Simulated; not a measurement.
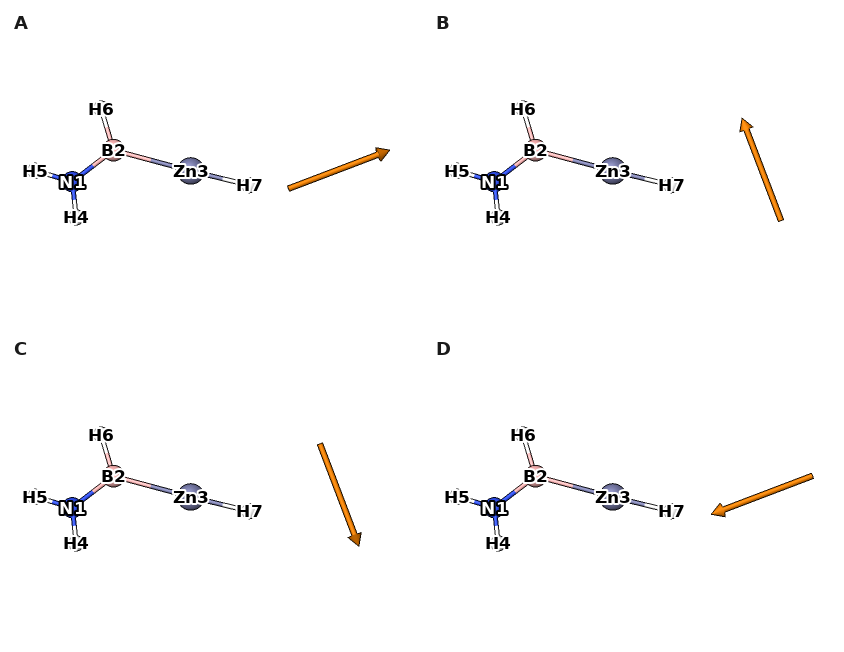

The same molecule four times, each with an arrow. The computed structure is the end point of a PBE0-D4/def2-TZVP optimisation. No frequency run is at hand to confirm it as a minimum. Method: RKS PBE0-D4/def2-TZVP.

Which arrow points along the dipole moment, from the negative to the positive end?

D. The dipole moment is 2.55 D; it points from the side of H7 to the side of H5 (the outermost atoms at the two ends).

The PBE0-D4/def2-TZVP run behind this (7 atoms in its input) took 17 s on 2 threads of Arm Neoverse V1. The host was shared with other jobs. The program was a development build.
